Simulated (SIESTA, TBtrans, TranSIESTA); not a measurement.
# Green-function transport: CO in line between two Fe chains, part 2 of 3

How much does the conductance of CO in line between two Fe chains change when one lead's moments are turned? The current runs along the third cell vector; the first and last atoms are layers of the leads.

SIESTA 5.4.2, TranSIESTA 5.4.2 and TBtrans 5.4.2; PBE, numerical atomic orbitals (DZP), PseudoDojo norm-conserving files converted to PSML; Green functions with half-infinite leads (the session's first sound run).

So far. Step 2 (One principal layer of the lead): SIESTA lists orbital radii in bohr. The longest on the lead's atoms, 6.58 bohr, is 3.48 Å, so two such orbitals overlap up to 6.96 Å; the nearest atoms of layers two apart are 11.30 Å apart. The projectors of the pseudopotentials let the Hamiltonian reach a little farther than the overlap.

## (3) The junction at zero bias, case parallel

This step: PBE, numerical atomic orbitals (DZP), PseudoDojo norm-conserving files converted to PSML; open system by non-equilibrium Green functions (TranSIESTA 5.4.2).

The scattering region is made self-consistent with the leads attached; the density comes from a contour in the complex plane, and the charge is free to flow in or out.

DEV.fdf

```
SystemLabel DEV
NumberOfAtoms 14
NumberOfSpecies 3
%block ChemicalSpeciesLabel
  1 26 Fe
  2 6 C
  3 8 O
%endblock ChemicalSpeciesLabel
LatticeConstant 1.0 Ang
%block LatticeVectors
  9.000000 0.000000 0.000000
  0.000000 9.000000 0.000000
  0.000000 0.000000 29.320300
%endblock LatticeVectors
AtomicCoordinatesFormat Ang
%block AtomicCoordinatesAndAtomicSpecies
  4.500000 4.500000 1.130000 1
  4.500000 4.500000 3.390000 1
  4.500000 4.500000 5.650000 1
  4.500000 4.500000 7.910000 1
  4.500000 4.500000 10.170000 1
  4.500000 4.500000 12.430000 1
  4.500000 4.500000 14.135200 2
  4.500000 4.500000 15.295200 3
  4.500000 4.500000 16.890300 1
  4.500000 4.500000 19.150300 1
  4.500000 4.500000 21.410300 1
  4.500000 4.500000 23.670300 1
  4.500000 4.500000 25.930300 1
  4.500000 4.500000 28.190300 1
%endblock AtomicCoordinatesAndAtomicSpecies
%block DM.InitSpin
  1 3.00
  2 3.00
  3 3.00
  4 3.00
  5 3.00
  6 3.00
  9 3.00
  10 3.00
  11 3.00
  12 3.00
  13 3.00
  14 3.00
%endblock DM.InitSpin
XC.Functional GGA
XC.Authors PBE
PAO.BasisSize DZP
PAO.EnergyShift 0.01 Ry
PAO.SplitNorm 0.15
Mesh.Cutoff 300 Ry
ElectronicTemperature 300 K
Spin polarized
MaxSCFIterations 200
SCF.MustConverge true
SCF.DM.Tolerance 0.002
SCF.H.Tolerance 0.03 eV
TS.SCF.DM.Tolerance 0.0001
TS.SCF.H.Tolerance 2.205e-04 Ry
SCF.Mixer.Method Pulay
SCF.Mixer.Weight 0.05
SCF.Mixer.History 10
WriteMullikenPop 1
%block kgrid.MonkhorstPack
  1 0 0 0.0
  0 1 0 0.0
  0 0 6 0.0
%endblock kgrid.MonkhorstPack
%block TS.Elecs
  Left
  Right
%endblock TS.Elecs
%block TS.Elec.Left
  HS ELEC.TSHS
  DM-init bulk
  chemical-potential Left
  semi-inf-direction -A3
  electrode-position 1
  bulk true
  Eta 0.0001 eV
  Out-of-core true
  tbt.Out-of-core false
%endblock TS.Elec.Left
%block TS.Elec.Right
  HS ELEC.TSHS
  DM-init bulk
  chemical-potential Right
  semi-inf-direction +A3
  electrode-position end -1
  bulk true
  Eta 0.0001 eV
  Out-of-core true
  tbt.Out-of-core false
%endblock TS.Elec.Right
%block TS.ChemPots
  Left
  Right
%endblock TS.ChemPots
%block TS.ChemPot.Left
  mu V/2
  contour.eq
    begin
      C-Left
      T-Left
    end
%endblock TS.ChemPot.Left
%block TS.Contour.C-Left
  part circle
  from -110.0 eV + V/2 to -10 kT + V/2
  points 40
  method g-legendre
%endblock TS.Contour.C-Left
%block TS.Contour.T-Left
  part tail
  from prev to inf
  points 10
  method g-fermi
%endblock TS.Contour.T-Left
%block TS.ChemPot.Right
  mu -V/2
  contour.eq
    begin
      C-Right
      T-Right
    end
%endblock TS.ChemPot.Right
%block TS.Contour.C-Right
  part circle
  from -110.0 eV - V/2 to -10 kT - V/2
  points 40
  method g-legendre
%endblock TS.Contour.C-Right
%block TS.Contour.T-Right
  part tail
  from prev to inf
  points 10
  method g-fermi
%endblock TS.Contour.T-Right
TS.Elecs.Neglect.Principal true
TS.Contours.Eq.Pole 2.5 eV
%block TS.Contours.nEq
  neq
%endblock TS.Contours.nEq
%block TS.Contour.nEq.neq
  part line
  from -|V|/2 - 5 kT to |V|/2 + 5 kT
  delta 0.02 eV
  method mid-rule
%endblock TS.Contour.nEq.neq
SaveElectrostaticPotential true
DM.UseSaveDM true
SolutionMethod transiesta
TS.Voltage 0 eV
TS.SCF.dQ.Converge false
TS.Contours.nEq.Eta 0.005 eV
```

On the command line:

```sh
OMP_NUM_THREADS=1 mpirun -n 2 siesta DEV.fdf > parallel.scf0.out
```

What it wrote:

```text
[set-up: chosen lines alone; mixer, timer, moment and ruler lines and repeats of a warning are left out throughout]
                           *  WELCOME TO SIESTA  *
reinit: Reading from file DEV.fdf
reinit: System Label: DEV
Semicore shell(s) with  8 electrons included in the valence for Fe
# WARNING: This information might be incomplete!
siesta: System type = chain
initatomlists: Number of atoms, orbitals, and projectors:     14   254   237
redata: Spin configuration                          = collinear
redata: Mesh Cutoff                                 =   300.0000 Ry
redata: Max. number of SCF Iter                     =      200
Total number of electrons:   202.000000
siesta: k-grid: Number of k-points = 4
ts: Voltage                                         =    0.0000 Volts
ts: Electronic temperature                          =  300.000000 K
ts: Solution method                                 =    BTD
ts:           >> Electrodes <<
ts: >> Left
ts:   Semi-infinite direction for electrode         = negative wrt. E3
ts:   Chemical shift                                =    0.000000 eV
ts:   Electronic temperature                        =  300.000000 K
ts:   Bulk H, S in electrode region                 =    T
ts: >> Right
ts:   Semi-infinite direction for electrode         = positive wrt. E3
ts:   Chemical shift                                =    0.000000 eV
ts:   Electronic temperature                        =  300.000000 K
ts:   Bulk H, S in electrode region                 =    T
ts:            >> Residual contour <<
ts:    Number of poles                              =   16
ts:          >> Equilibrium contour <<
 Left principal cell is perfect!
 Right principal cell is perfect!
Attempting to read DM, EDM from TSDE file... Failed...
Attempting to read DM from file... Failed...
transiesta: Initialization run using siesta
InitMesh: MESH = 96 x 96 x 320 = 2949120
InitMesh: Mesh cutoff (required, used) =   300.000   314.456 Ry
[...]
iscf     Eharris(eV)        E_KS(eV)     FreeEng(eV)     dDmax    Ef(eV) dHmax(eV)
   scf:    1   -41370.584699   -41436.839432   -41436.896225  0.792283 -1.809540 19.312867
   scf:    2   -41471.416737   -41457.405719   -41457.434980  0.176344 -1.954841 17.156787
   scf:    3   -41470.289000   -41465.859701   -41465.883458  0.110678 -2.192532  8.554144
   scf:    4   -41477.056936   -41473.670953   -41473.688224  0.135504 -2.550593  4.843512
   scf:    5   -41475.048542   -41474.587254   -41474.603789  0.066966 -2.688047  3.871706
   scf:    6   -41474.987193   -41474.854158   -41474.872550  0.033848 -2.786535  3.583007
   scf:    7   -41475.469422   -41475.211624   -41475.232735  0.028502 -2.903078  3.002195
   scf:    8   -41475.472577   -41475.465307   -41475.502927  0.067502 -3.035644  2.372816
   scf:    9   -41475.458540   -41475.526047   -41475.557729  0.046410 -3.034022  1.358490
   scf:   10   -41475.576127   -41475.586507   -41475.625508  0.024204 -3.030172  1.398271
   scf:   11   -41475.367926   -41475.539670   -41475.589399  0.064825 -3.012897  2.612199
   scf:   12   -41474.793495   -41475.428184   -41475.492892  0.119657 -2.958756  4.090075
[... 67 further cycles ...]
ts-scf:   31   -52568.841323   -52568.840171   -52568.840171  0.003726 -2.978417  0.011234
ts-q:         D        E1        C1        E2        C2         dQ    Qup-Qdn
ts-q:    73.408    63.386     0.588    63.386     0.600 -0.184E-01  0.395E+02
ts-scf:   32   -52568.838342   -52568.839263   -52568.839263  0.002844 -2.978417  0.004468
ts-q:    73.408    63.386     0.588    63.386     0.600 -0.186E-01  0.395E+02
ts-scf:   33   -52568.837687   -52568.838484   -52568.838484  0.000679 -2.978417  0.003413
ts-q:    73.408    63.386     0.588    63.386     0.600 -0.181E-01  0.395E+02
ts-scf:   34   -52568.843031   -52568.840735   -52568.840735  0.001862 -2.978417  0.013148
ts-q:    73.408    63.386     0.588    63.386     0.600 -0.185E-01  0.395E+02
ts-scf:   35   -52568.839155   -52568.839963   -52568.839963  0.000320 -2.978417  0.003516
ts-q:    73.407    63.386     0.588    63.386     0.600 -0.189E-01  0.395E+02
ts-scf:   36   -52568.837909   -52568.838958   -52568.838958  0.001241 -2.978417  0.008036
ts-q:    73.408    63.386     0.588    63.386     0.600 -0.186E-01  0.395E+02
ts-scf:   37   -52568.840419   -52568.839674   -52568.839674  0.000501 -2.978417  0.000942
ts-q:    73.407    63.386     0.588    63.386     0.600 -0.187E-01  0.395E+02
ts-scf:   38   -52568.839114   -52568.839398   -52568.839398  0.000293 -2.978417  0.002607
ts-q:    73.408    63.386     0.588    63.386     0.600 -0.186E-01  0.395E+02
ts-scf:   39   -52568.839656   -52568.839524   -52568.839524  0.000264 -2.978417  0.001645
ts-q:    73.408    63.386     0.588    63.386     0.600 -0.185E-01  0.395E+02
ts-scf:   40   -52568.840157   -52568.839836   -52568.839836  0.000279 -2.978417  0.001104
ts-q:    73.408    63.386     0.588    63.386     0.600 -0.186E-01  0.395E+02
ts-scf:   41   -52568.839293   -52568.839568   -52568.839568  0.000211 -2.978417  0.000977
ts-q:    73.408    63.386     0.588    63.386     0.600 -0.186E-01  0.395E+02
ts-scf:   42   -52568.839767   -52568.839666   -52568.839666  0.000092 -2.978417  0.000184
SCF Convergence by DM+H criterion
max |DM_out - DM_in|         :     0.0000916149
max |H_out - H_in|      (eV) :     0.0001839117
     Q(TS) - Q(dev)          :    -0.0185654674
SCF cycle converged after 42 iterations
[...]
siesta: E_KS(eV) =           -41477.3004
[...]
Max    8.168248    constrained
[...]
Max    8.168248    constrained
[...]
transiesta: Charge distribution, target =    202.00000
Total charge                  [Q]  :    120.74763     81.23380    201.98143
Device                        [D]  :     42.94724     30.46036
Left                          [E1] :    38.53467     24.85134
Left                 / device [C1] :     0.23839      0.34989
Right                         [E2] :    38.53467     24.85134
Right                / device [C2] :     0.24777      0.35178
Other                         [O]  :      0.24490      0.36909
Excess charge                [dQ]  : -1.85655E-02
[...]
siesta: Final energy (eV):
siesta:  Band Struct. =   -6897.522070
siesta:       Kinetic =   19392.432639
siesta:       Hartree =   34501.146578
siesta:         Edftu =       0.000000
siesta:       Eso     =       0.000000
siesta:    Ext. field =       0.000000
siesta:         Exch. =   -5665.833140
siesta:         Corr. =    -308.034701
siesta:     Bulk bias =       0.000000
siesta:   Exch.-corr. =   -5973.867842
siesta:  Ion-electron =  -89282.863147
siesta:       Ion-ion =    -114.148600
siesta:       Ekinion =       0.000000
siesta: D3 dispersion =       0.000000
siesta:         Total =  -41477.300372
ts:         E-dN  =       0.000000
ts:     Band Stru =   -2407.424433
ts:       Kinetic =    6744.466159
ts:      Ion-elec =  -87726.435961
ts:         Total =  -52568.839666
siesta:         Fermi =      -2.978417
siesta: Atomic forces (eV/Ang):
siesta:      1   -0.000000   -0.000000    0.018255
siesta:      2   -0.000000   -0.000000    0.010096
siesta:      3   -0.000000   -0.000000    0.476572
siesta:      4   -0.000000   -0.000000    0.046520
siesta:      5   -0.000000   -0.000000   -1.023071
siesta:      6   -0.000000   -0.000000   -1.304534
siesta:      7   -0.000000   -0.000000   -5.845816
siesta:      8    0.000000   -0.000000   -0.531019
siesta:      9    0.000000   -0.000000    8.168248
siesta:     10   -0.000000   -0.000000    0.251318
siesta:     11    0.000000   -0.000000    0.278033
siesta:     12   -0.000000   -0.000000   -0.523952
siesta:     13   -0.000000   -0.000000   -0.006112
siesta:     14   -0.000000   -0.000000   -0.015451
siesta: ----------------------------------------
siesta:    Tot   -0.000000   -0.000000   -0.000915
[...]
WARNING: BASIS_ENTHALPY and BASIS_HARRIS_ENTHALPY files are deprecated. They will be removed in future releases.
[...]
Mulliken Atomic Populations:
Atom #   charge [q] valence [e]      Sz [e]  Species
     1     0.000000   16.000000    3.389785  Fe
     2    -0.000000   16.000000    3.389785  Fe
     3    -0.004831   16.004831    3.389528  Fe
     4     0.017687   15.982313    3.396386  Fe
     5     0.064678   15.935322    3.432145  Fe
     6    -0.006837   16.006837    2.851336  Fe
     7    -0.372374    4.372374   -0.389411  C
     8     0.114534    5.885466   -0.030043  O
     9     0.159794   15.840206    2.996954  Fe
    10     0.038694   15.961306    3.518142  Fe
    11     0.012591   15.987409    3.399919  Fe
    12    -0.005371   16.005371    3.389737  Fe
    13     0.000000   16.000000    3.389785  Fe
    14    -0.000000   16.000000    3.389785  Fe
-------------------------------------------
 Total     0.018565               39.513833
[...]
dhscf: Vacuum level (max, mean) =    0.096164   -0.037735 eV
[...]
Job completed
Job completed
```

Elapsed: 4.4 min, on 2 MPI ranks of Arm Neoverse N1, shared host; peak memory 0.91 GiB.

Numbers from this step:

```
orbitals                         : 254
excess charge of the open region : -0.0186 e
```

Mulliken moment by atom:

| atom | Mulliken moment (μB) |
| --- | --- |
| Fe1 | 3.39 |
| Fe2 | 3.39 |
| Fe3 | 3.39 |
| Fe4 | 3.40 |
| Fe5 | 3.43 |
| Fe6 | 2.85 |
| C7 | -0.39 |
| O8 | -0.03 |
| Fe9 | 3.00 |
| Fe10 | 3.52 |
| Fe11 | 3.40 |
| Fe12 | 3.39 |
| Fe13 | 3.39 |
| Fe14 | 3.39 |

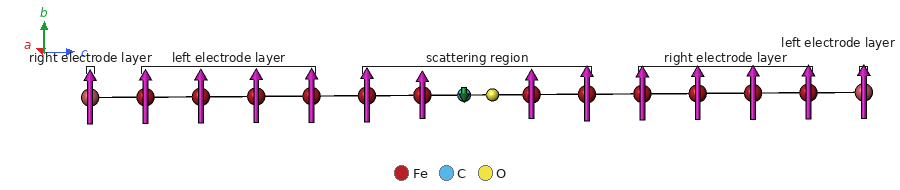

Mulliken moment as arrows, the longest 3.52 μB. Up and down stand for the sign. Arrows give size and sign along the axis of quantisation, drawn up and down the page. Each arrow also spans its atom, so small moments look longer than they are. The two directions have two colours. Some periodic images of atoms are drawn too.

The open region is not held to a fixed charge; it ends 0.019 electron under neutrality, which is small. The largest force on an atom between the electrode layers and over 3 Å from them is 8.2 eV/Å, so this geometry lies far from its minimum at this level.

## (4) Transmission at zero bias, case parallel

This step: PBE, numerical atomic orbitals (DZP), PseudoDojo norm-conserving files converted to PSML; open system by non-equilibrium Green functions (TBtrans 5.4.2).

With the Hamiltonian fixed, the transmission follows on an energy grid along the real axis; no further self-consistency is needed.

TBT.fdf

```
TS.Voltage 0 eV
%block TBT.k
  1 0 0 0.0
  0 1 0 0.0
  0 0 1 0.0
%endblock TBT.k
%block TBT.Contour.line
  from -2.0125 eV to 2.0125 eV
  delta 0.025 eV
  method mid-rule
%endblock TBT.Contour.line
TBT.T.Bulk true
TBT.DOS.Gf true
TBT.T.Eig 3
TBT.Elecs.Eta 0.0001 eV
TBT.DOS.A true
TBT.Current.Orb true
%include DEV.fdf
```

On the command line:

```sh
OMP_NUM_THREADS=1 mpirun -n 2 tbtrans TBT.fdf > parallel.tbt0.out
```

What it wrote:

```text
[set-up: chosen lines alone; mixer, timer, moment and ruler lines and repeats of a warning are left out throughout]
                           *  WELCOME TO TBtrans  *
reinit: Reading from file TBT.fdf
reinit: System Label: DEV
tbt: Number of transport k-points = 1
tbt: Electronic temperature (reference)             =  300.0000 K
tbt: No applied bias
tbt:           >> Electrodes <<
tbt: >> Left
tbt:   Chemical shift                               =    0.000000 eV
tbt:   Electronic temperature                       =  300.000000 K
tbt:   Electrode self-energy imaginary Eta          =  0.1000E-03 eV
tbt: >> Right
tbt:   Chemical shift                               =    0.000000 eV
tbt:   Electronic temperature                       =  300.000000 K
tbt:   Electrode self-energy imaginary Eta          =  0.1000E-03 eV
ts:              >> TBtrans contour <<
 Left principal cell is perfect!
 Right principal cell is perfect!
Region (6): [A]-device
  [ 5 -- 10 ]
  [ 1 -- 4 ]
  [ 5 -- 7 ]
  [ 11 -- 14 ]
  [ 9 -- 10 ]
Region (3): [TRI] device region
tbt: [memory] sum of electrode and sparse: 1.016 MB
tbt: Estimated file size of DEV.TBT_UP.nc: 4.783 MB
[...]
Currents (ensure entire Fermi function window):
Left -> Right, V [V] / I [A]:  0.00000     V /  0.00000     A
Left -> Right, V [V] / P [W]:  0.00000     V /  0.00000     W
[...]
tbt: Estimated file size of DEV.TBT_DN.nc: 4.783 MB
[...]
Currents (ensure entire Fermi function window):
Left -> Right, V [V] / I [A]:  0.00000     V /  0.00000     A
Left -> Right, V [V] / P [W]:  0.00000     V /  0.00000     W
```

Run time: 15 s. Hardware: 2 MPI ranks; peak memory 0.18 GiB.

This step gave:

```yaml
transmission_of_spin_up: 0.03192
transmission_of_spin_down: 1.838
open_channels_spin_up: 0.9998
open_channels_spin_down: 3.998
conductance: 0.9346 G₀
thermopower: 0.1028 μV/K
```

Each spin. Transmission against energy, zero at the Fermi level:

| energy (eV) | up | down |
| --- | --- | --- |
| -2.000 | 1.74 | 0.00917 |
| -1.800 | 1.61 | 0.00914 |
| -1.600 | 1.37 | 0.00866 |
| -1.400 | 0.742 | 0.00755 |
| -1.200 | 0.0606 | 0.00544 |
| -1.000 | 0.0450 | 1.22 |
| -0.800 | 0.0389 | 1.58 |
| -0.600 | 0.0359 | 1.74 |
| -0.400 | 0.0341 | 1.81 |
| -0.200 | 0.0329 | 1.84 |
| -0.100 | 0.0324 | 1.84 |
| 0.000 | 0.0319 | 1.84 |
| 0.200 | 0.0310 | 1.83 |
| 0.400 | 0.0301 | 1.83 |
| 0.600 | 0.0290 | 1.83 |
| 0.800 | 0.0279 | 1.83 |
| 1.000 | 0.589 | 1.83 |
| 1.200 | 1.20 | 1.83 |
| 1.400 | 1.27 | 1.75 |
| 1.525 | 1.28 | 0.752 |
| 1.600 | 1.28 | 0.0342 |
| 1.800 | 1.26 | 1.68 |
| 2.000 | 1.23 | 1.74 |

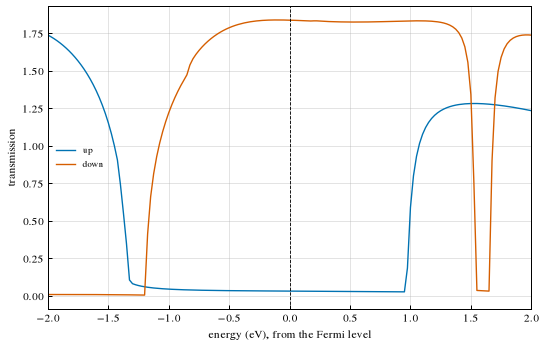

Transmission, plotted against energy.

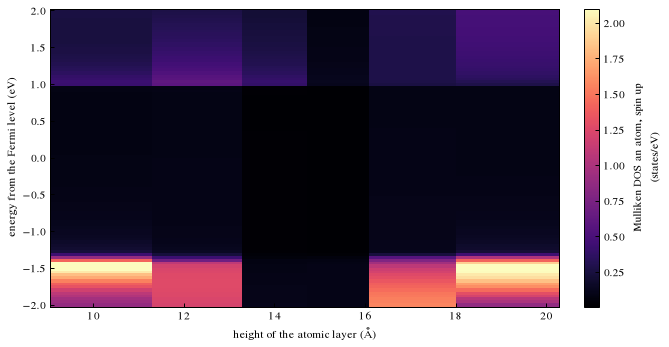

Mulliken DOS an atom, spin up over height of the atomic layer and energy from the Fermi level.

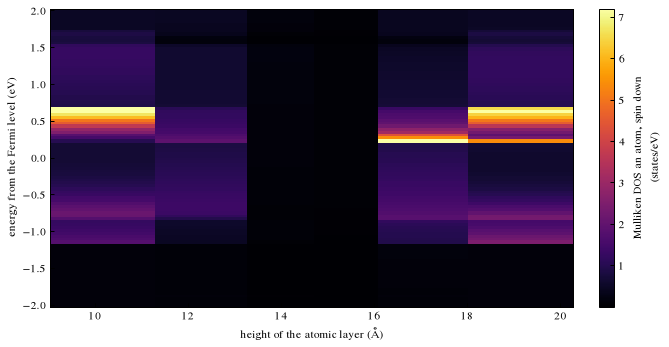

Mulliken DOS an atom, spin down over height of the atomic layer and energy from the Fermi level.

Each spin. Open channels of the lead against energy, zero at the Fermi level:

| energy (eV) | up | down |
| --- | --- | --- |
| -2.000 | 4.00 | 1.000 |
| -1.800 | 4.00 | 1.000 |
| -1.600 | 4.00 | 1.000 |
| -1.400 | 3.00 | 1.000 |
| -1.200 | 1.000 | 1.000 |
| -1.000 | 1.000 | 3.00 |
| -0.800 | 1.000 | 3.99 |
| -0.600 | 1.000 | 4.00 |
| -0.400 | 1.000 | 4.00 |
| -0.200 | 1.000 | 4.00 |
| 0.000 | 1.000 | 4.00 |
| 0.200 | 1.000 | 5.98 |
| 0.400 | 1.000 | 5.99 |
| 0.600 | 1.000 | 5.99 |
| 0.800 | 1.000 | 4.00 |
| 1.000 | 3.00 | 4.00 |
| 1.200 | 3.00 | 4.00 |
| 1.400 | 3.00 | 4.00 |
| 1.600 | 3.00 | 2.00 |
| 1.800 | 3.00 | 3.00 |
| 2.000 | 3.00 | 3.00 |

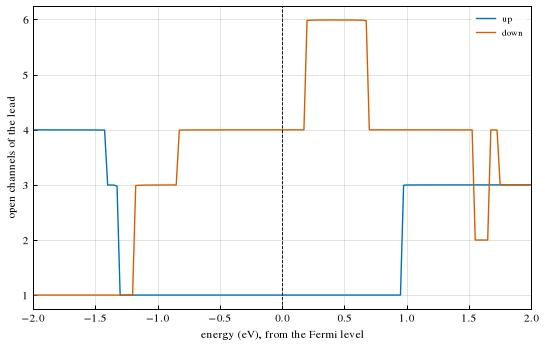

Open channels of the lead, plotted against energy.

The density of states has structure finer than the step of the table below, so its rows give means over 0.25 eV, whole bins alone (the curve runs from -2 to 2 eV). Peaks (eV: height): up -1.500: 6.83, 1.025: 2.15; down -0.800: 7.52, 0.225: 16.0, 0.650: 18.7.

Each spin; device region. The density of states by energy, zero at the Fermi level; means over each step; values in states/eV:

| energy (eV) | up | down |
| --- | --- | --- |
| -1.75 | 5.81 | 0.499 |
| -1.50 | 6.29 | 0.502 |
| -1.25 | 1.12 | 1.79 |
| -1.00 | 0.496 | 4.93 |
| -0.75 | 0.432 | 6.63 |
| -0.50 | 0.402 | 5.18 |
| -0.25 | 0.384 | 3.91 |
| 0.00 | 0.371 | 3.49 |
| 0.25 | 0.361 | 9.68 |
| 0.50 | 0.353 | 13.6 |
| 0.75 | 0.346 | 7.10 |
| 1.00 | 1.46 | 3.66 |
| 1.25 | 1.89 | 3.80 |
| 1.50 | 1.72 | 3.02 |
| 1.75 | 1.64 | 2.11 |

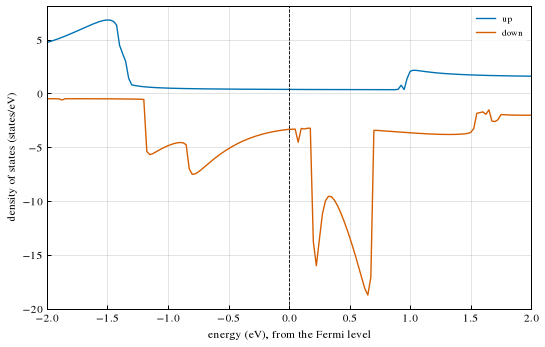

Density of states against energy. Down spins are drawn negative.

Eigenchannel transmission against energy, zero at the Fermi level:

| energy (eV) | channel 1 up | channel 2 up | channel 3 up | channel 1 down | channel 2 down | channel 3 down |
| --- | --- | --- | --- | --- | --- | --- |
| -2.000 | 0.797 | 0.797 | 0.142 | 0.00917 | 4.9e-12 | 4.9e-12 |
| -1.500 | 0.482 | 0.482 | 0.187 | 0.00820 | 8.7e-11 | 8.7e-11 |
| -1.000 | 0.0450 | 2.0e-10 | 2.0e-10 | 0.610 | 0.610 | 0.00185 |
| -0.500 | 0.0349 | 1.6e-11 | 1.6e-11 | 0.862 | 0.862 | 0.0519 |
| 0.000 | 0.0319 | 1.6e-11 | 1.6e-11 | 0.888 | 0.888 | 0.0581 |
| 0.500 | 0.0296 | 1.8e-10 | 1.8e-10 | 0.884 | 0.884 | 0.0558 |
| 1.000 | 0.281 | 0.281 | 0.0266 | 0.891 | 0.891 | 0.0495 |
| 1.500 | 0.630 | 0.630 | 0.0225 | 0.652 | 0.652 | 0.0375 |
| 2.000 | 0.609 | 0.609 | 0.0170 | 0.855 | 0.855 | 0.0281 |

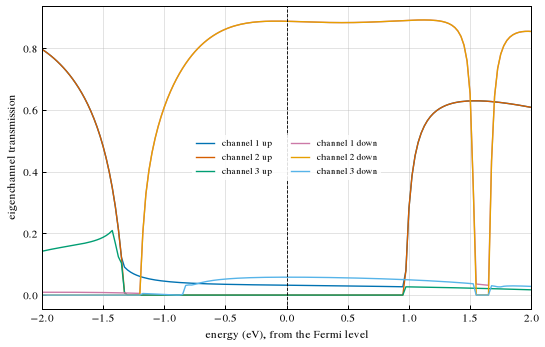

Eigenchannel transmission, plotted against energy.

The conductance is 0.935 G0. The largest eigenchannels at the Fermi level pass 0.89, 0.89, 0.058 and 0.032. By hand: With G0 = 2e²/h = 77.48 µS, G = 0.935 × 77.48 µS = 72.4 µS, a resistance of 13.8 kΩ. The shot noise follows from the channels: F = ΣT(1 − T)/ΣT = 0.285 / 1.87 = 0.15.

(Continued in part 3 of 3.)

[Logs are printed without paths, hosts, clocks, repeated set-up lines and the standing remarks that a program may print on its own settings, such as how far it seeks lower states.]

[Hosts, paths, dates, database ids (printed as entryN), source tags and the programs' standing remarks are cut or masked in the printed files.]

[The hand estimate by Mott's formula is printed only where it lies within 25 % of the full integral.]
